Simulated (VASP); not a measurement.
# TiSe under strain, part 2 of 4

Aim: follow the pressure of TiSe through compression, expansion and shear. All runs use PBEsol. Left out of this account: 1 further run (self-consistent run: a reference on another mesh). The start is a cell from a database of measured crystal structures.

VASP 6.6.1; PBEsol, no spin polarisation; plane waves and PAW (Ti_sv, Se).

Still holding for the runs below: This run has no spin polarisation, although Ti can carry a moment. Spin-orbit coupling is off here; it would split degenerate levels.

So far, pressure (GPa): step 2 (bands, cell as listed) -0.621.

**3. Bands, volume times 1.04**

The cell is expanded evenly, with fractional positions held.

The input, INCAR:

```
SYSTEM = TiSe
PREC = Accurate
ENCUT = 400
EDIFF = 1E-06
NELM = 100
ISMEAR = -1
SIGMA = 0.05
LREAL = .FALSE.
ALGO = Normal
GGA = PS
NBANDS = 32
LASPH = .TRUE.
LORBIT = 11
LWAVE = .FALSE.
LCHARG = .FALSE.
KPAR = 4
```

The input, POSCAR:

```
TiSe
1.0
    3.6058343182      0.0000000000      0.0000000000
   -1.8029171591      3.1227441214      0.0000000000
    0.0000000000      0.0000000000      6.3018514918
Ti Se
2 2
Direct
    0.0000000000      0.0000000000      0.0000000000
    0.0000000000      0.0000000000      0.5000000000
    0.3333333333      0.6666666667      0.2500000000
    0.6666666667      0.3333333333      0.7500000000
```

The input, KPOINTS:

```
Automatic mesh
0
Gamma
10 10 5
0 0 0
```

The input, KPOINTS_OPT:

```
Line mode
16
Line-mode
Reciprocal
  0.00000000   0.00000000   0.00000000 GAMMA
  0.50000000   0.00000000   0.00000000 M

  0.50000000   0.00000000   0.00000000 M
  0.33333333   0.33333333   0.00000000 K

  0.33333333   0.33333333   0.00000000 K
  0.00000000   0.00000000   0.00000000 GAMMA

  0.00000000   0.00000000   0.00000000 GAMMA
  0.00000000   0.00000000   0.50000000 A

  0.00000000   0.00000000   0.50000000 A
  0.50000000   0.00000000   0.50000000 L

  0.50000000   0.00000000   0.50000000 L
  0.33333333   0.33333333   0.50000000 H

  0.33333333   0.33333333   0.50000000 H
  0.00000000   0.00000000   0.50000000 A

  0.50000000   0.00000000   0.50000000 L
  0.50000000   0.00000000   0.00000000 M

  0.33333333   0.33333333   0.00000000 K
  0.33333333   0.33333333   0.50000000 H
```

The projector-augmented-wave data sets are Ti_sv and Se (PBE family, release 64).

Started as:

```bash
mpirun -np 4 vasp_std
```

What it wrote:

```text
[banner, memory and clock lines left out]
running    4 mpi-ranks, on    1 nodes
 distrk:  each k-point on    1 cores,    4 groups
 distr:  one band on    1 cores,    1 groups

 POSCAR found type information on POSCAR TiSe
 POSCAR found :  2 types and       4 ions
 [... a notice as in an earlier step ...]

 LDA part: xc-table for (Slater+PW92), standard interpolation
 POSCAR, INCAR and KPOINTS ok, starting setup
 FFT: planning ... GRIDC
 FFT: planning ... GRID_SOFT
 FFT: planning ... GRID
 WAVECAR not read
 entering main loop
       N       E                     dE             d eps       ncg     rms          rms(c)
DAV:   1     0.362698358398E+03    0.36270E+03   -0.14356E+04  2688   0.103E+03
DAV:   2     0.527083115181E+01   -0.35743E+03   -0.34091E+03  2832   0.342E+02
DAV:   3    -0.295802879599E+02   -0.34851E+02   -0.34117E+02  3904   0.102E+02
DAV:   4    -0.317739994225E+02   -0.21937E+01   -0.21667E+01  3752   0.210E+01
DAV:   5    -0.318347899857E+02   -0.60791E-01   -0.60785E-01  3456   0.293E+00    0.145E+01
DAV:   6    -0.290089530853E+02    0.28258E+01   -0.90519E+00  3400   0.275E+01    0.388E+00
DAV:   7    -0.289190295329E+02    0.89924E-01   -0.92504E-01  3168   0.860E+00    0.308E+00
DAV:   8    -0.288994204049E+02    0.19609E-01   -0.11691E-01  3528   0.234E+00    0.977E-01
DAV:   9    -0.288942382617E+02    0.51821E-02   -0.18570E-02  3128   0.125E+00    0.306E-01
DAV:  10    -0.288944611056E+02   -0.22284E-03   -0.10417E-03  3904   0.213E-01    0.941E-02
DAV:  11    -0.288944287713E+02    0.32334E-04   -0.25774E-04  3480   0.827E-02    0.300E-02
DAV:  12    -0.288944304918E+02   -0.17205E-05   -0.88806E-06  3296   0.186E-02    0.927E-03
DAV:  13    -0.288944306881E+02   -0.19631E-06   -0.10601E-06  2200   0.104E-02
   1 F= -.28894431E+02 E0= -.28875796E+02  d E =-.372703E-01
 Start KPOINTS_OPT (optional k-point list driver)
k-point batch [1-42\144]
       N       E                     dE             ncg
DAV:   1    -0.271244435588E+04   -0.38851E+05     2688
DAV:   2    -0.175088139755E+05   -0.14796E+05     2792
DAV:   3    -0.189475867803E+05   -0.14388E+04     3984
DAV:   4    -0.190393066187E+05   -0.91720E+02     3632
DAV:   5    -0.190420776974E+05   -0.27711E+01     3512
DAV:   6    -0.190421033762E+05   -0.25679E-01     3416
DAV:   7    -0.190421042773E+05   -0.90107E-03     3528
DAV:   8    -0.190421042823E+05   -0.50176E-05     2656
DAV:   9    -0.190421042825E+05   -0.20874E-06     2080
[...]
k-point batch [127-144\144]
       N       E                     dE             ncg
DAV:   1     0.188487975678E+05   -0.22666E+05     1152
DAV:   2     0.125475387641E+05   -0.63013E+04     1184
DAV:   3     0.119565636562E+05   -0.59098E+03     1696
DAV:   4     0.119189004564E+05   -0.37663E+02     1632
DAV:   5     0.119175409510E+05   -0.13595E+01     1424
DAV:   6     0.119175215617E+05   -0.19389E-01     1432
DAV:   7     0.119175208079E+05   -0.75384E-03     1440
DAV:   8     0.119175208040E+05   -0.38653E-05     1336
DAV:   9     0.119175208039E+05   -0.10848E-06      896
```

Elapsed: 25 s, on 4 MPI ranks of Intel Xeon 6975P-C (Granite Rapids), shared host; peak memory 0.89 GiB; 95 s of CPU time.

OUTCAR, selected parts (step 3):

```text
  LATTYP: Found a hexagonal cell.
 ALAT       =     3.6058343182
 C/A-ratio  =     1.7476819331

 Found     42 irreducible k-points:

   ENCUT  =  400.0 eV  29.40 Ry    5.42 a.u.   5.88  5.88 10.28*2*pi/ulx,y,z

   NELECT =      36.0000    total number of electrons

 E-fermi :   8.2611

 k-point     1 :       0.0000    0.0000    0.0000
  band No.  band energies     occupation
    ...
     17       6.5681      2.00000
     18       7.8467      1.99950
     19       7.8467      1.99950
     20       7.8623      1.99931
     21       7.8623      1.99931
     22       9.3782      0.00000
     23       9.3782      0.00000
     24      10.4763      0.00000
     25      11.2324      0.00000
     26      11.4318      0.00000
    ...

 k-point     2 :       0.1000    0.0000    0.0000
  band No.  band energies     occupation
    ...
     17       6.6600      2.00000
     18       7.9658      1.99456
     19       8.0750      1.95279
     20       8.2312      1.29079
     21       8.2965      0.66002
     22       9.3605      0.00000
     23       9.4520      0.00000
     24      10.4715      0.00000
     25      11.1775      0.00000
     26      11.8197      0.00000
    ...

  Total       -3.3406423     -3.3406423      0.0864563      0.0000000     -0.0000000      0.0000000
  in kB      -75.4275888    -75.4275888      1.9520775      0.0000000     -0.0000000      0.0000000
  external PRESSURE =     -49.6343667 kB  Pullay stress =       0.0000000 kB

  energy-cutoff  :      400.00
  volume of cell :       70.96
      direct lattice vectors                 reciprocal lattice vectors
     3.605834318  0.000000000  0.000000000     0.277328327  0.160115584  0.000000000
    -1.802917159  3.122744121  0.000000000     0.000000000  0.320231169  0.000000000
     0.000000000  0.000000000  6.301851492     0.000000000  0.000000000  0.158683524

 POSITION                                       TOTAL-FORCE (eV/Angst)
 -----------------------------------------------------------------------------------
      0.00000      0.00000      0.00000         0.000000      0.000000     -0.000000
      0.00000      0.00000      3.15093         0.000000      0.000000     -0.000000
     -0.00000      2.08183      1.57546        -0.000000      0.000000     -0.000000
      1.80292      1.04091      4.72639        -0.000000     -0.000000      0.000000
 -----------------------------------------------------------------------------------
    total drift:                               -0.000000      0.000000      0.000000

  FREE ENERGIE OF THE ION-ELECTRON SYSTEM (eV)
  ---------------------------------------------------
  free  energy   TOTEN  =       -28.8944306881 eV

  energy  without entropy=      -28.8571604150  energy(sigma->0) =      -28.87579555

 total charge
# of ion       s       p       d       tot
------------------------------------------
    1        2.141   6.102   2.013  10.256
    2        2.141   6.102   2.013  10.256
    3        1.428   2.440   0.079   3.947
    4        1.428   2.440   0.079   3.947
--------------------------------------------------
tot          7.139  17.083   4.184  28.406

[... 4 parts as in an earlier step ...]

[... 7 further parts left out ...]
```

Numbers from this step:

```yaml
free_energy_toten: -28.89 eV
energy_at_zero_smearing: -28.88 eV
fermi_energy: 8.261 eV
pressure: -4.963 GPa
```

Electronic bands along the path, in eV, zero at the Fermi level; # counts the bands kept:

| point | #5 | #6 | #7 | #8 | #9 | #10 | #11 | #12 |
| --- | --- | --- | --- | --- | --- | --- | --- | --- |
| Γ | -1.79 | -1.69 | -1.69 | -0.41 | -0.41 | -0.40 | -0.40 | 1.12 |
| M | -4.34 | -3.34 | -1.93 | -0.27 | 0.65 | 1.04 | 1.20 | 1.34 |
| K | -4.84 | -4.46 | 0.14 | 0.35 | 0.35 | 0.47 | 0.47 | 1.40 |
| Γ | -1.79 | -1.69 | -1.69 | -0.41 | -0.41 | -0.40 | -0.40 | 1.12 |
| A | -3.32 | -3.32 | 0.10 | 0.10 | 0.10 | 0.10 | 0.10 | 0.10 |
| L | -3.90 | -3.90 | -0.98 | -0.98 | 1.15 | 1.15 | 1.36 | 1.36 |
| H | -4.53 | -4.53 | -0.26 | -0.26 | 0.75 | 0.75 | 1.36 | 1.36 |
| A | -3.32 | -3.32 | 0.10 | 0.10 | 0.10 | 0.10 | 0.10 | 0.10 |
| jump to L | -3.90 | -3.90 | -0.98 | -0.98 | 1.15 | 1.15 | 1.36 | 1.36 |
| M | -4.34 | -3.34 | -1.93 | -0.27 | 0.65 | 1.04 | 1.20 | 1.34 |
| jump to K | -4.84 | -4.46 | 0.14 | 0.35 | 0.35 | 0.47 | 0.47 | 1.40 |
| H | -4.53 | -4.53 | -0.26 | -0.26 | 0.75 | 0.75 | 1.36 | 1.36 |

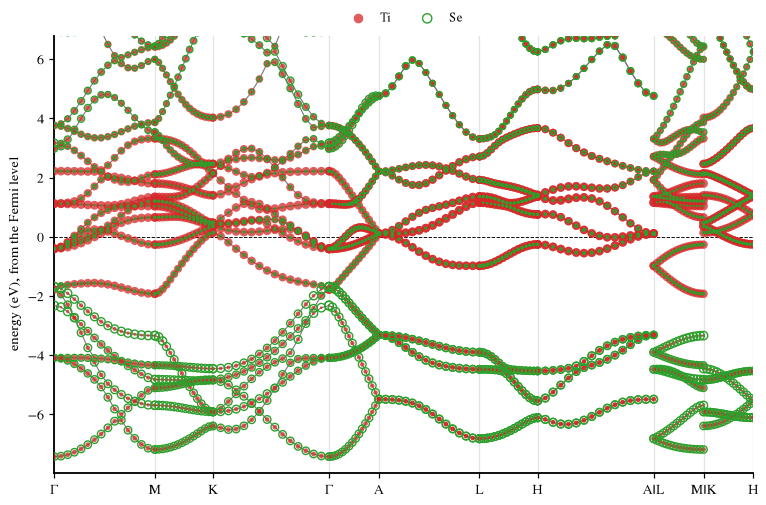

Electronic bands along the path; dots are coloured as in the legend, and their area grows with the weight.

 The pressure is -4.96 GPa.

Between step 2 and this run (cell volume +4.0 %) the value for the pressure moves from -0.621 GPa to -4.96 GPa.

**4. Bands, volume times 1.08**

The cell is expanded evenly, with fractional positions held.

INCAR is that of step 3.

The input, POSCAR:

```
TiSe
1.0
    3.6514826365      0.0000000000      0.0000000000
   -1.8257413183      3.1622767247      0.0000000000
    0.0000000000      0.0000000000      6.3816302330
Ti Se
2 2
Direct
    0.0000000000      0.0000000000      0.0000000000
    0.0000000000      0.0000000000      0.5000000000
    0.3333333333      0.6666666667      0.2500000000
    0.6666666667      0.3333333333      0.7500000000
```

KPOINTS is that of step 3.

KPOINTS_OPT is that of step 3.

Started as:

```bash
mpirun -np 4 vasp_std
```

What it wrote:

```text
[... set-up lines as in an earlier step ...]
 entering main loop
       N       E                     dE             d eps       ncg     rms          rms(c)
DAV:   1     0.358729373433E+03    0.35873E+03   -0.14316E+04  2688   0.102E+03
DAV:   2     0.507412833861E+01   -0.35366E+03   -0.33810E+03  2816   0.339E+02
DAV:   3    -0.296010871229E+02   -0.34675E+02   -0.33911E+02  3984   0.101E+02
DAV:   4    -0.317637340651E+02   -0.21626E+01   -0.21355E+01  3816   0.210E+01
DAV:   5    -0.318287836190E+02   -0.65050E-01   -0.65038E-01  3456   0.302E+00    0.139E+01
DAV:   6    -0.289153775496E+02    0.29134E+01   -0.96568E+00  3384   0.276E+01    0.375E+00
DAV:   7    -0.288103288113E+02    0.10505E+00   -0.99486E-01  3136   0.890E+00    0.285E+00
DAV:   8    -0.287897634516E+02    0.20565E-01   -0.12170E-01  3512   0.239E+00    0.913E-01
DAV:   9    -0.287841552951E+02    0.56082E-02   -0.19902E-02  3136   0.132E+00    0.286E-01
DAV:  10    -0.287843116225E+02   -0.15633E-03   -0.10872E-03  3864   0.220E-01    0.881E-02
DAV:  11    -0.287842912493E+02    0.20373E-04   -0.25713E-04  3520   0.792E-02    0.284E-02
DAV:  12    -0.287842926662E+02   -0.14169E-05   -0.88093E-06  3280   0.180E-02    0.805E-03
DAV:  13    -0.287842928167E+02   -0.15052E-06   -0.12678E-06  2416   0.117E-02
   1 F= -.28784293E+02 E0= -.28764478E+02  d E =-.396297E-01
 Start KPOINTS_OPT (optional k-point list driver)
k-point batch [1-42\144]
       N       E                     dE             ncg
DAV:   1    -0.327376522441E+04   -0.38692E+05     2696
DAV:   2    -0.180841897290E+05   -0.14810E+05     2824
DAV:   3    -0.195280447724E+05   -0.14439E+04     3880
DAV:   4    -0.196200509624E+05   -0.92006E+02     3800
DAV:   5    -0.196229486171E+05   -0.28977E+01     3312
DAV:   6    -0.196229875433E+05   -0.38926E-01     3472
DAV:   7    -0.196229891328E+05   -0.15895E-02     3448
DAV:   8    -0.196229891397E+05   -0.69209E-05     2800
DAV:   9    -0.196229891400E+05   -0.24375E-06     2048
[...]
k-point batch [127-144\144]
       N       E                     dE             ncg
DAV:   1     0.193591727933E+05   -0.22012E+05     1152
DAV:   2     0.129437007709E+05   -0.64155E+04     1224
DAV:   3     0.123289661504E+05   -0.61473E+03     1704
DAV:   4     0.122954592136E+05   -0.33507E+02     1600
DAV:   5     0.122941981083E+05   -0.12611E+01     1448
DAV:   6     0.122941801277E+05   -0.17981E-01     1440
DAV:   7     0.122941794288E+05   -0.69891E-03     1504
DAV:   8     0.122941794205E+05   -0.82584E-05     1256
DAV:   9     0.122941794203E+05   -0.23032E-06      944
```

It took 23 s on 4 MPI ranks; peak memory 0.89 GiB.

Parts of OUTCAR (step 4):

```text
  LATTYP: Found a hexagonal cell.
 ALAT       =     3.6514826365
 C/A-ratio  =     1.7476819331

 Found     42 irreducible k-points:

   ENCUT  =  400.0 eV  29.40 Ry    5.42 a.u.   5.95  5.95 10.41*2*pi/ulx,y,z

   NELECT =      36.0000    total number of electrons

 E-fermi :   7.8543

 k-point     1 :       0.0000    0.0000    0.0000
  band No.  band energies     occupation
    ...
     17       6.1663      2.00000
     18       7.4708      1.99907
     19       7.4708      1.99907
     20       7.4787      1.99891
     21       7.4787      1.99891
     22       8.9062      0.00000
     23       8.9062      0.00000
     24       9.9337      0.00000
     25      10.4714      0.00000
     26      10.9393      0.00000
    ...

 k-point     2 :       0.1000   -0.0000    0.0000
  band No.  band energies     occupation
    ...
     17       6.3311      2.00000
     18       7.5762      1.99234
     19       7.6661      1.95464
     20       7.8175      1.35232
     21       7.8771      0.77510
     22       8.8897      0.00000
     23       8.9747      0.00000
     24       9.9290      0.00000
     25      10.5963      0.00000
     26      11.1393      0.00000
    ...

  Total       -4.8378825     -4.8378825     -1.9711918      0.0000000      0.0000000     -0.0000000
  in kB     -105.1877454   -105.1877454    -42.8586730      0.0000000      0.0000000     -0.0000000
  external PRESSURE =     -84.4113879 kB  Pullay stress =       0.0000000 kB

  energy-cutoff  :      400.00
  volume of cell :       73.69
      direct lattice vectors                 reciprocal lattice vectors
     3.651482636  0.000000000  0.000000000     0.273861360  0.158113930  0.000000000
    -1.825741318  3.162276725  0.000000000     0.000000000  0.316227860  0.000000000
     0.000000000  0.000000000  6.381630233     0.000000000  0.000000000  0.156699772

 POSITION                                       TOTAL-FORCE (eV/Angst)
 -----------------------------------------------------------------------------------
      0.00000      0.00000      0.00000        -0.000000      0.000000      0.000000
      0.00000      0.00000      3.19082        -0.000000      0.000000      0.000000
     -0.00000      2.10818      1.59541         0.000000      0.000000     -0.000000
      1.82574      1.05409      4.78622        -0.000000      0.000000      0.000000
 -----------------------------------------------------------------------------------
    total drift:                               -0.000000      0.000000      0.000000

  FREE ENERGIE OF THE ION-ELECTRON SYSTEM (eV)
  ---------------------------------------------------
  free  energy   TOTEN  =       -28.7842928167 eV

  energy  without entropy=      -28.7446630806  energy(sigma->0) =      -28.76447795

 total charge
# of ion       s       p       d       tot
------------------------------------------
    1        2.136   6.090   1.986  10.211
    2        2.136   6.090   1.986  10.211
    3        1.428   2.421   0.072   3.921
    4        1.428   2.421   0.072   3.921
--------------------------------------------------
tot          7.129  17.022   4.115  28.265

[... 4 parts as in an earlier step ...]

[... 7 further parts left out ...]
```

This step gave:

```
free energy (TOTEN)     : -28.78 eV
energy at zero smearing : -28.76 eV
Fermi energy            : 7.854 eV
pressure                : -8.441 GPa
```

Electronic bands along the path, in eV, zero at the Fermi level; # counts the bands kept:

| point | #5 | #6 | #7 | #8 | #9 | #10 | #11 | #12 |
| --- | --- | --- | --- | --- | --- | --- | --- | --- |
| Γ | -1.74 | -1.74 | -1.69 | -0.38 | -0.38 | -0.38 | -0.38 | 1.05 |
| M | -4.23 | -3.31 | -1.82 | -0.25 | 0.61 | 0.97 | 1.12 | 1.26 |
| K | -4.73 | -4.40 | 0.12 | 0.34 | 0.34 | 0.43 | 0.43 | 1.32 |
| Γ | -1.74 | -1.74 | -1.69 | -0.38 | -0.38 | -0.38 | -0.38 | 1.05 |
| A | -3.25 | -3.25 | 0.07 | 0.07 | 0.10 | 0.10 | 0.10 | 0.10 |
| L | -3.82 | -3.82 | -0.92 | -0.92 | 1.08 | 1.08 | 1.27 | 1.27 |
| H | -4.43 | -4.43 | -0.23 | -0.23 | 0.71 | 0.71 | 1.26 | 1.26 |
| A | -3.25 | -3.25 | 0.07 | 0.07 | 0.10 | 0.10 | 0.10 | 0.10 |
| jump to L | -3.82 | -3.82 | -0.92 | -0.92 | 1.08 | 1.08 | 1.27 | 1.27 |
| M | -4.23 | -3.31 | -1.82 | -0.25 | 0.61 | 0.97 | 1.12 | 1.26 |
| jump to K | -4.73 | -4.40 | 0.12 | 0.34 | 0.34 | 0.43 | 0.43 | 1.32 |
| H | -4.43 | -4.43 | -0.23 | -0.23 | 0.71 | 0.71 | 1.26 | 1.26 |

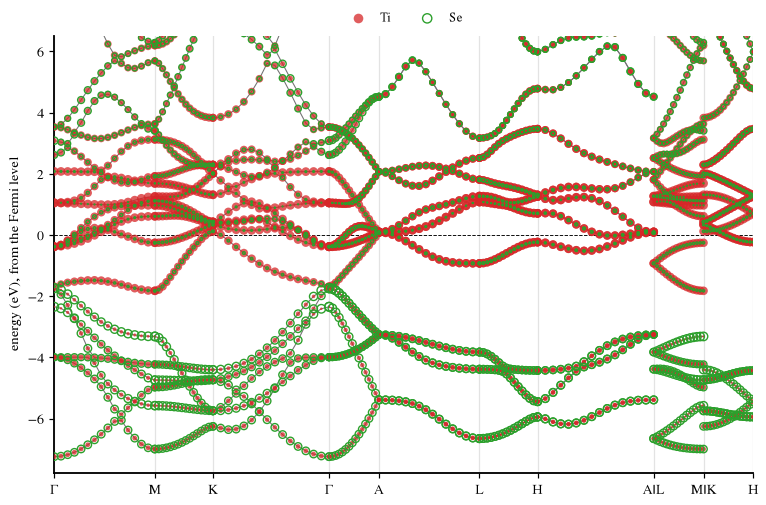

Electronic bands along the path; dots are coloured as in the legend, and their area grows with the weight.

 The pressure is -8.44 GPa.

For the pressure, step 2 gave -0.621 GPa; this run, with cell volume +8.0 %, gives -8.44 GPa.

(Continued in part 3 of 4.)

[Lines on the potential files, build, host, timing and source positions are cut from VASP's logs without a mark.]

[Logs are printed without paths, hosts, clocks, repeated set-up lines and the standing remarks that a program may print on its own settings, such as how far it seeks lower states.]

[Hosts, paths, dates, database ids (printed as entryN), source tags and the programs' standing remarks are cut or masked in the printed files.]

[A measured line is paired with the nearest computed mode of its activity, which favours agreement.]

[In band tables of VASP the shares of atoms and orbitals are scaled to a sum of 1 inside the atoms' spheres.]
